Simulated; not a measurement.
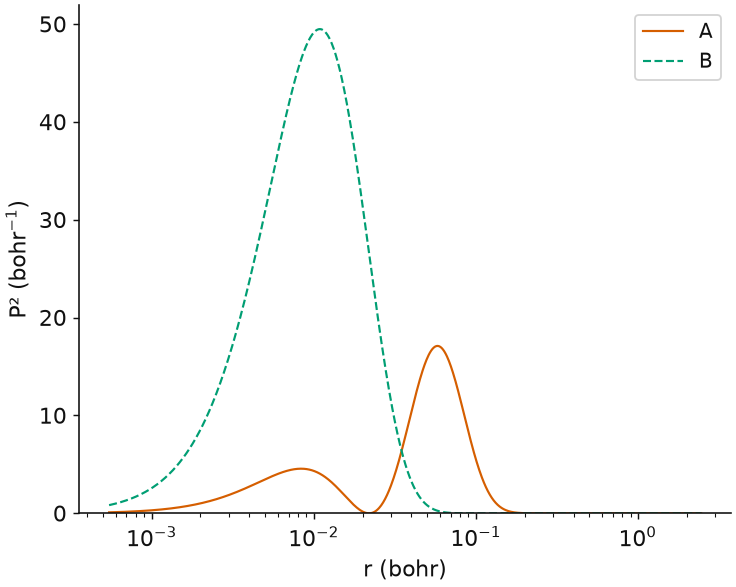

The U⁸⁵⁺ ion; electrons: [He] 2s2 2p2 7d1. Level of theory: non-relativistic Kohn-Sham, PBE, spin-unpolarised, spherical densities, point nucleus. Computed with the in-house radial solver.

```
Z 92
configuration [He] 2s2 2p2 7d1
relativity non-relativistic
functional pbe,pbe
spin unpolarised
nucleus point
```

The plot shows the radial probability densities P² of 2s and 1s.

Which curve belongs to which orbital?

A is 2s; B is 1s. 1s: outer maximum at 0.0109 bohr, ⟨r⟩ = 0.0164 bohr, 0 nodes, eigenvalue −110.8 keV; 2s: outer maximum at 0.0580 bohr, ⟨r⟩ = 0.0667 bohr, 1 node, eigenvalue −26.50 keV.

Timing: the run behind this took 0.03 s on one thread (processor not recorded).
